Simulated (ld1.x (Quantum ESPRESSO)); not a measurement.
**A PAW potential for Ti, from input to tests**

Do these settings give a usable potential? It is generated, then checked for transferability, scattering, ghosts and hardness.

Method: ld1.x (Quantum ESPRESSO) 7.5, PBE, scalar-relativistic.

## Step 1: Starting point

The settings as typed:

* element: titanium (Ti, Z = 22)
* type: PAW
* frozen core: [Ne]
* valence charge: 12
* reference configuration: 3s2 3p6 3d2 4s2 4p0
* partial waves: 3s (bound): rcut 1.55, rcutus 1.85 bohr; 4s (bound): rcut 1.55, rcutus 1.85 bohr; 3p (bound): rcut 1.55, rcutus 2.15 bohr; 4p (bound, empty): rcut 1.55, rcutus 2.15 bohr; 3d (bound): rcut 1.80, rcutus 2.20 bohr; 3d channel at 1.3 Ry: rcut 1.80, rcutus 2.20 bohr; 4f channel at 0.15 Ry: rcut 1.55, rcutus 1.95 bohr
* local potential: all-electron potential smoothed inside 1.45 bohr (lloc = -2)
* core correction: a·sin(br)/r model core inside 1.55 bohr
* augmentation charge: PSQ, radius 1.60 bohr

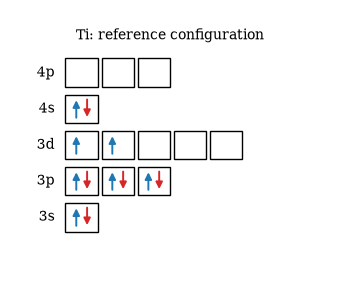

The outer shells as boxes. The arrows follow Hund's rule for the drawing; the calculation itself is spin-unpolarised.

An earlier all-electron run gives the scale for the radii.

All-electron outer shells of the reference configuration (PBE, scalar-relativistic, ld1.x):

| shell | level (eV) | outermost node (bohr) | outermost maximum (bohr) |
| --- | --- | --- | --- |
| 2s | -536.94 | 0.09 | 0.27 |
| 2p | -444.26 | – | 0.22 |
| 3s | -62.63 | 0.40 | 0.87 |
| 3p | -38.86 | 0.37 | 0.90 |
| 4s | -4.47 | 1.24 | 2.92 |
| 3d | -4.26 | – | 0.98 |
| 4p | -1.47 | 1.39 | 3.80 |

## Step 2: The generation run

File Ti.in:

```
 &input
   title='Ti', zed=22., rel=1, dft='PBE', iswitch=3,
   config='[Ar] 3d2 4s2 4p0 4f-2',
   nld=4, rlderiv=2.40, eminld=-7.0, emaxld=5.0, deld=0.02
 /
 &inputp
   pseudotype=3, lpaw=.true., tm=.true., lloc=-2, rcloc=1.45,
   nlcc=.true., rcore=1.55,
   which_augfun='PSQ', rmatch_augfun=1.60,
   file_pseudopw='Ti.UPF', file_wfcaegen='ae.wfc', file_wfcncgen='nc.wfc', file_beta='beta', file_chi='chi', file_wfcusgen='us.wfc'
 /
7
3S  1  0   2.00   0.00  1.55  1.85  0.0
4S  2  0   2.00   0.00  1.55  1.85  0.0
3P  2  1   6.00   0.00  1.55  2.15  0.0
4P  3  1   0.00   0.00  1.55  2.15  0.0
3D  3  2   2.00   0.00  1.80  2.20  0.0
3D  3  2   0.00   1.30  1.80  2.20  0.0
4F  4  3  -2.00   0.15  1.55  1.95  0.0
 &test
   configts(1)='3s2 3p6 3d2 4s2 4p0'
 /
```

Run with:

```bash
$ ld1.x < Ti.in > Ti.out
```

What the program wrote to Ti.out (without the banner and most projector matrices):

```text
     Program LD1 v.7.5

     !!!!!!!!!!!!!!!!!!! WARNING !!!!!!!!!!!!!!!!!!!!!!!
     Message from routine ld1_readin:
     US requires at least two energies per channel 4F
     !!!!!!!!!!!!!!!!!!!!!!!!!!!!!!!!!!!!!!!!!!!!!!!!!!!
     --------------------------- All-electron run ----------------------------

     Ti
     scalar relativistic calculation

     atomic number is 22.00
     dft =PBE   lsd =0 sic =0 latt =0  beta=0.20 tr2=1.0E-14
     Exchange-correlation= PBE
                           (   1   4   3   4   0   0   0)
     mesh =1177 r(mesh) = 100.37945 a.u. xmin = -7.00 dx = 0.01250
     1 Ry =  13.60569312 eV, c = 137.03599908

     n l     nl                  e(Ry)          e(Ha)          e(eV)
     1 0     1S 1( 2.00)      -357.8563      -178.9282     -4868.8833
     2 0     2S 1( 2.00)       -39.4641       -19.7321      -536.9370
     2 1     2P 1( 6.00)       -32.6525       -16.3262      -444.2596
     3 0     3S 1( 2.00)        -4.6035        -2.3017       -62.6334
     3 1     3P 1( 6.00)        -2.8562        -1.4281       -38.8608
     3 2     3D 1( 2.00)        -0.3130        -0.1565        -4.2588
     4 0     4S 1( 2.00)        -0.3283        -0.1641        -4.4667
     4 1     4P 1( 0.00)        -0.1078        -0.0539        -1.4663

     final scf error:  4.4E-15 reached in  24 iterations

     Etot =   -1707.131133 Ry,    -853.565567 Ha,  -23226.702321 eV

     Ekin =    1721.499962 Ry,     860.749981 Ha,   23422.200193 eV
     Encl =   -4058.485530 Ry,   -2029.242765 Ha,  -55218.508665 eV
     Eh   =     713.696309 Ry,     356.848154 Ha,    9710.332963 eV
     Exc  =     -83.841874 Ry,     -41.920937 Ha,   -1140.726812 eV

     normalization and overlap integrals

     s(1S/1S) =  1.000000  <r> =   0.0696  <r2> =    0.0065  r(max) =   0.0455
     s(2S/2S) =  1.000000  <r> =   0.3249  <r2> =    0.1249  r(max) =   0.2682
     s(2P/2P) =  1.000000  <r> =   0.2899  <r2> =    0.1037  r(max) =   0.2196
     s(3S/3S) =  1.000000  <r> =   1.0069  <r2> =    1.1699  r(max) =   0.8685
     s(3P/3P) =  1.000000  <r> =   1.0860  <r2> =    1.3907  r(max) =   0.9016
     s(3D/3D) =  1.000000  <r> =   1.6171  <r2> =    3.5729  r(max) =   0.9841
     s(4S/4S) =  1.000000  <r> =   3.5139  <r2> =   14.2499  r(max) =   2.9196
     s(4P/4P) =  1.000000  <r> =   4.8655  <r2> =   27.9402  r(max) =   3.7960

     ------------------------ End of All-electron run ------------------------

     --------------------- Generating PAW atomic setup --------------------

      Generating local potential from pseudized AE potential:
      Matching radius rcloc =   1.4500
      Enforcing V''(0)=0 (lloc=-2)

      Local pseudo, rcloc= 1.468 Estimated cut-off energy=    14.61 Ry

      Computing core charge for nlcc:

       r > 1.56 : true rho core
       r < 1.56 : rho core = a sin(br)/r    a=   0.00  b=   1.90

      Integrated core pseudo-charge :   0.00
      Wfc-us  3S rcutus= 1.839  Estimated cut-off energy=    16.39 Ry
      Wfc-us  4S rcutus= 1.839  Estimated cut-off energy=    33.84 Ry
      Wfc-us  3P rcutus= 2.136  Estimated cut-off energy=    18.98 Ry
      Wfc-us  4P rcutus= 2.136  Estimated cut-off energy=    36.06 Ry
      Wfc-us  3D rcutus= 2.190  Estimated cut-off energy=    24.14 Ry
      Wfc-us  3D rcutus= 2.190  Estimated cut-off energy=    44.90 Ry
      Wfc-us  4F rcutus= 1.933  Estimated cut-off energy=    37.31 Ry

     Required augmentation: PSQ   radius:    1.600000

     Q pseudized with Bessel functions
     Expected ecutrho=     210.9986 due to l1=  3   l2=  3

     Estimated PAW energy = -183.208228 Ryd

     The PAW screened D coefficients
    -0.09567     1.12927     0.00000     0.00000     0.00000     0.00000
     0.00000
     1.12927     0.36160     0.00000     0.00000     0.00000     0.00000
     0.00000
     0.00000     0.00000    -2.21911     0.04717     0.00000     0.00000
     0.00000
     0.00000     0.00000     0.04717    -0.41400     0.00000     0.00000
     0.00000
     0.00000     0.00000     0.00000     0.00000    -0.64459    -0.49050
     0.00000
     0.00000     0.00000     0.00000     0.00000    -0.49050    -3.25750
     0.00000
     0.00000     0.00000     0.00000     0.00000     0.00000     0.00000
    -0.02229

     The PAW descreened D coefficients (US)
    -0.02335    -0.59074     0.00000     0.00000     0.00000     0.00000
     0.00000
    -0.59074    -1.20000     0.00000     0.00000     0.00000     0.00000
     0.00000
     0.00000     0.00000     1.80146    -0.42933     0.00000     0.00000
     0.00000
     0.00000     0.00000    -0.42933    -3.70899     0.00000     0.00000
     0.00000
     0.00000     0.00000     0.00000     0.00000     2.13163     0.58705
     0.00000
     0.00000     0.00000     0.00000     0.00000     0.58705    -3.91559
     0.00000
     0.00000     0.00000     0.00000     0.00000     0.00000     0.00000
    -0.01813

     ------------------- End of pseudopotential generation -------------------

     [... the all-electron block is printed once more ...]


     Computing logarithmic derivative in   2.40543
     Computing logarithmic derivative in   2.40543
     Computing the partial wave expansion
     R is outside the sphere for l=    0 j= 0.00
     R is outside the sphere for l=    0 j= 0.00
     R is outside the sphere for l=    1 j= 0.00
     R is outside the sphere for l=    1 j= 0.00
     R is outside the sphere for l=    2 j= 0.00
     R is outside the sphere for l=    2 j= 0.00
     R is outside the sphere for l=    3 j= 0.00

     ---------------------- Testing the pseudopotential ----------------------

     Ti
     scalar relativistic calculation

     atomic number is 22.00   valence charge is 12.00
     dft = SLA  PW   PBX  PBC   lsd =0 sic =0 latt =0  beta=0.20 tr2=1.0E-14
     mesh =1177 r(mesh) = 100.37945 xmin = -7.00 dx = 0.01250

     n l     nl             e AE (Ry)        e PS (Ry)    De AE-PS (Ry)
     1 0     3S   1( 2.00)       -4.60347       -4.60677        0.00330
     2 1     3P   1( 6.00)       -2.85621       -2.85889        0.00267
     3 2     3D   1( 2.00)       -0.31302       -0.31467        0.00166
     2 0     4S   1( 2.00)       -0.32830       -0.32876        0.00046
     3 1     4P   1( 0.00)       -0.10777       -0.10425       -0.00352

     eps = 5.5E-15  iter = 42

     Etot =   -1707.131133 Ry,    -853.565567 Ha,  -23226.702321 eV
     Etotps =  -183.208225 Ry,     -91.604112 Ha,   -2492.674885 eV

     Ekin =     137.120600 Ry,      68.560300 Ha,    1865.620806 eV
     Encl =    -329.455718 Ry,    -164.727859 Ha,   -4482.473395 eV
     Ehrt =      92.970967 Ry,      46.485484 Ha,    1264.934448 eV
     Ecxc =     -83.844074 Ry,     -41.922037 Ha,   -1140.756744 eV
     (Ecc =      -0.000020 Ry,      -0.000010 Ha,      -0.000276 eV)

     ---------------------- End of pseudopotential test ----------------------
```

Run time: 5.8 s. Hardware: 1 thread, shared host. (Generation and the later configuration tests together.)

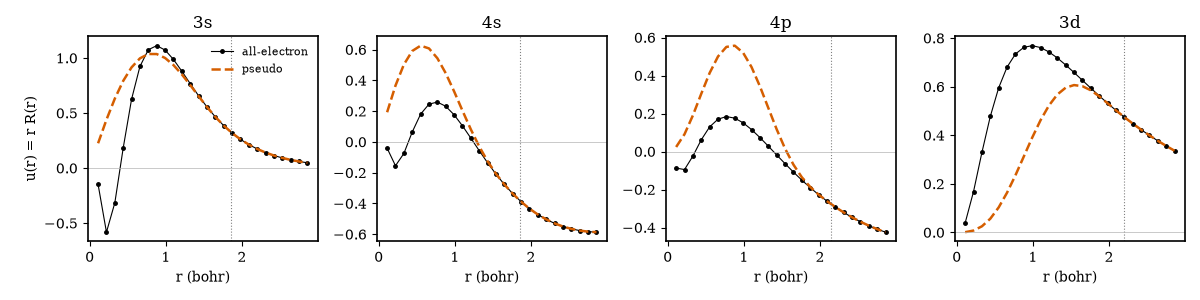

All-electron and pseudo partial waves (3s, 4s, 4p, 3d), with the matching radii dotted. The curves join 26 sampled radii, too few to resolve the innermost nodes.

(Continued in part 2 of 2.)
